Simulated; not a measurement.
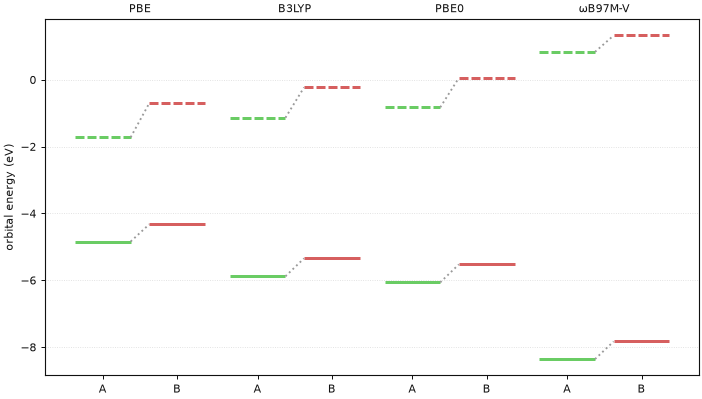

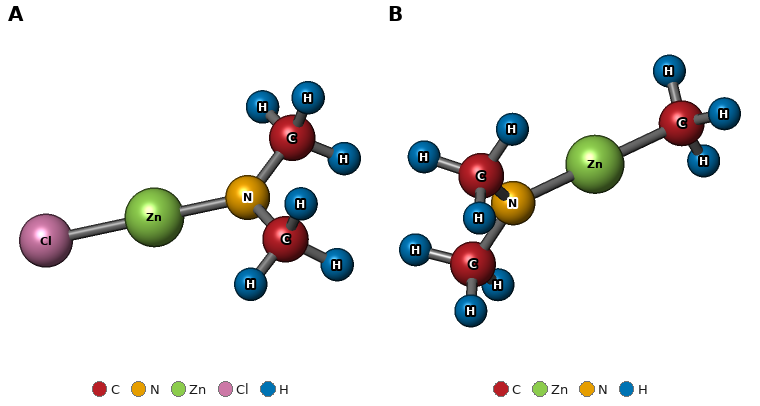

One change: A, C₂H₆ClNZn (SMILES C[N](C)[Zn][Cl]), becomes B, C₃H₉NZn (SMILES [CH3][Zn][N](C)C). Cl on Zn is replaced by CH₃. HOMO (solid) and LUMO (dashed) computed in def2-TZVPP at PBE0-D4/def2-TZVP geometries, both minima by their frequencies, gas phase. Empty levels above zero depend strongly on the basis.

**What does the change do to HOMO and LUMO?**

PBE: the HOMO rises by 0.51 eV, the LUMO rises by 1.02 eV, and the separation goes from 3.12 to 3.62 eV. B3LYP: the HOMO rises by 0.54 eV, the LUMO rises by 0.91 eV, and the separation goes from 4.74 to 5.11 eV. PBE0: the HOMO rises by 0.54 eV, the LUMO rises by 0.88 eV, and the separation goes from 5.24 to 5.58 eV. ωB97M-V: the HOMO rises by 0.53 eV, the LUMO rises by 0.49 eV, and the separation goes from 9.19 to 9.15 eV.

**Do the functionals agree on the effect?**

They agree on the direction for both levels; the HOMO shift lies between 0.51 and 0.54 eV and the LUMO shift between 0.49 and 1.02 eV, while the separations themselves differ by up to 6.1 eV between functionals.

Caveats: one conformer of each flexible molecule.
